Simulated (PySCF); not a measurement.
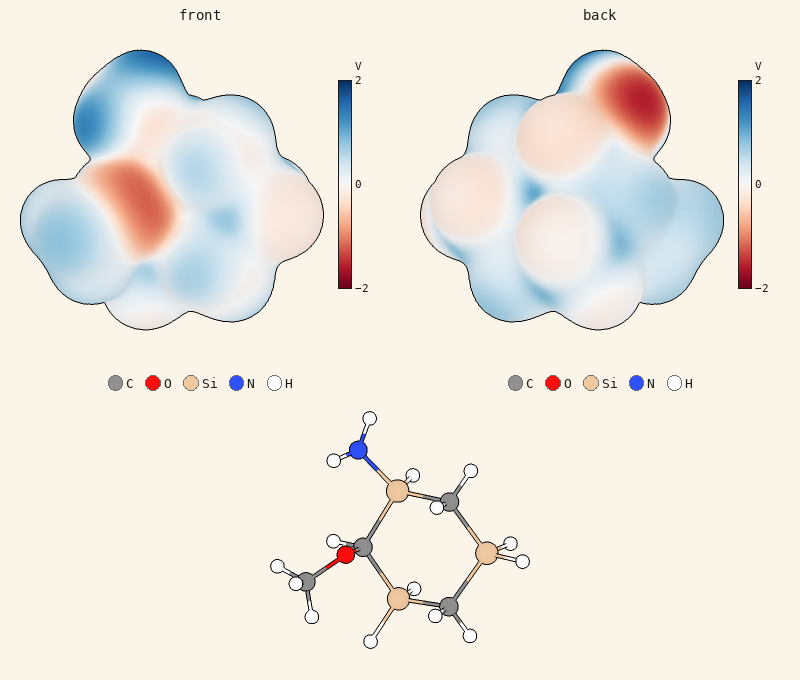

Figure 1: C$_{4}$H$_{15}$NOSi$_{3}$. The electrostatic potential painted on the density surface at 0.002 e/bohr³, seen from the front and from behind; the colour scale runs from red (negative) to blue (positive). The bare structure is drawn below in the same view.

Geometry: GFN2-xTB.

Method: PBE0/pcSseg-1, SCF density, gas phase, non-relativistic (PySCF 2.14.0).

```xyz
24

C     2.6761   -0.1639   -1.3419
O     1.3910    0.2855   -1.0306
C     1.0128    0.0922    0.3469
Si    0.4217   -1.6932    0.6555
C    -1.0689   -2.0177   -0.4684
Si   -2.4956   -0.7859   -0.2265
C    -1.8404    0.9823   -0.4408
Si   -0.3341    1.4144    0.6414
N     0.4392    2.9240    0.3104
H     3.4339    0.3439   -0.7290
H     2.8475    0.0706   -2.3926
H     2.7789   -1.2446   -1.1903
H     1.8752    0.3282    0.9822
H     1.4878   -2.6741    0.3760
H     0.0786   -1.8117    2.0780
H    -0.7400   -1.9728   -1.5065
H    -1.4301   -3.0321   -0.3065
H    -3.5543   -1.0540   -1.2187
H    -3.0746   -0.9516    1.1157
H    -2.6426    1.6904   -0.2371
H    -1.5668    1.1268   -1.4863
H    -0.7101    1.4608    2.0618
H     1.1190    2.9387   -0.4333
H    -0.1158    3.7636    0.2816
```

Question: Which sites attract a positive test charge, and which a negative one?

Answer: A positive charge is drawn to the negative regions and a negative charge to the positive ones. The most negative region (about −1.5 V) lies over N9, the most positive (about +1.4 V) over H24. N9 is a likely acceptor of a hydrogen bond.

The PBE0/pcSseg-1 NMR shielding run behind this (24 atoms in its input) took 3.4 min on one thread of Intel Xeon at 2.5 GHz, with a peak memory of 1.1 GiB. The host was shared with other jobs, which can slow a run.
